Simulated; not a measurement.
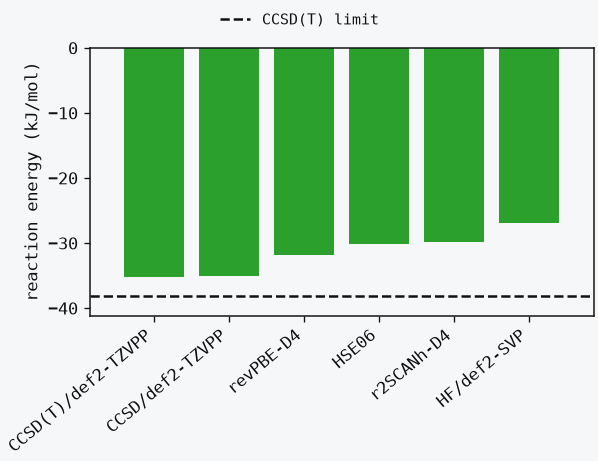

Electronic reaction energy of CH₄AlNO ([NH2][Al]1[CH2][O]1) + GeH₂OF₂ ([OH][GeH]([F])[F]) → CH₂AlFO ([F][Al]1[CH2][O]1) + GeNH₄OF ([NH2][GeH]([OH])[F]) (SMILES in brackets) at several levels (functionals in def2-TZVPP unless a basis is named), isolated molecules at PBE0-D4 triple-zeta geometries, minima by their frequencies, no zero-point or thermal terms. The line is frozen-core CCSD(T) at the basis limit (MP2 extrapolated from triple and quadruple zeta, plus CCSD(T) less MP2 in a smaller set). No dispersion term is added to HSE06. The distance of CCSD(T)/def2-TZVPP, CCSD/def2-TZVPP and HF/def2-SVP to the limit includes basis error.

What range do the values span, the line included?

Answer. From −38.1 kJ/mol (CCSD(T) limit) to −26.9 kJ/mol (HF/def2-SVP).

What do zero-point energy and temperature add?

Answer. Zero-point change 1.3 kJ/mol; at 298.15 K and 1 bar the CCSD(T) limit plus thermal terms gives an enthalpy of reaction of −37.1 and a free energy of −36.7 kJ/mol (harmonic PBE0-D4 modes, ideal gas).

Caveats: no scalar relativity up to krypton; outer-core shells are correlated without core-valence functions, which makes the correlated values less sure.
